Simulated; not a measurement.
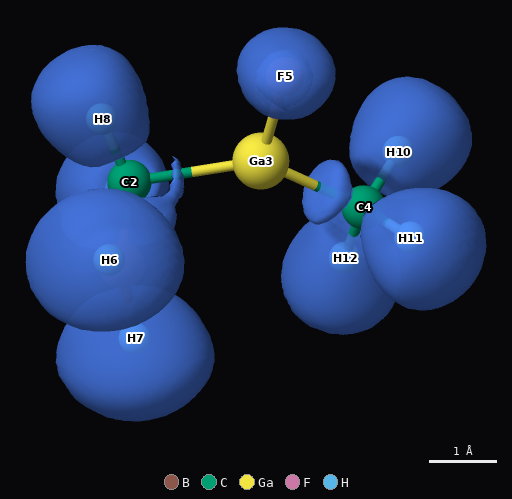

Figure. C$_{2}$H$_{7}$BFGa. Isosurface of the ELF at 0.8 (blue), seen at a tilt. Core shells and regions of very low density are left out.

Level of theory: RKS PBE/def2-SVP.

```yaml
atoms:
  - { symbol: B, position_ang: [-1.8693, 0.8435, -0.2816] }
  - { symbol: C, position_ang: [-0.7606, 0.5105, -1.2772] }
  - { symbol: Ga, position_ang: [0.7625, 0.2278, 0.0080] }
  - { symbol: C, position_ang: [1.3721, -1.3093, 1.0639] }
  - { symbol: F, position_ang: [1.8218, 1.6605, 0.0761] }
  - { symbol: H, position_ang: [-2.0713, 1.9943, 0.0677] }
  - { symbol: H, position_ang: [-2.5102, -0.0476, 0.2540] }
  - { symbol: H, position_ang: [-0.3737, 1.3205, -1.9255] }
  - { symbol: H, position_ang: [-0.8099, -0.4757, -1.7838] }
  - { symbol: H, position_ang: [2.3987, -1.5825, 0.7473] }
  - { symbol: H, position_ang: [1.4124, -1.0127, 2.1317] }
  - { symbol: H, position_ang: [0.7044, -2.1845, 0.9533] }
```

Question: What do the ELF domains correspond to?

Answer: At this value the surface marks out one region between bonded B–C atoms (shared pairs), seven regions around hydrogen nuclei, one lobe of the valence shell of C pointing towards Ga (polar bonds) and one region wrapped around F (its valence shell).

Values along some short contacts:
C–B (1.53 Å): the ELF peaks at about 0.95 between the atoms, as expected for localised, covalent bonding. Ga–F (1.78 Å): the ELF peaks at about 0.80 in the valence shell of F, 0.5 Å from its nucleus, and is about 0.15 at the midpoint.

Cost: the PBE/def2-SVP relaxation behind this (12 atoms in its input) took 2.6 min of wall time on 2 threads of Arm Neoverse N1, with a peak memory of 0.17 GiB. Launch command: `dft run input.yaml --threads 2 --pin off --max-ram 3072MiB --backend cpu --events-out ev --progress --plain --runs-dir out`. The host was shared, and the program was a development build.
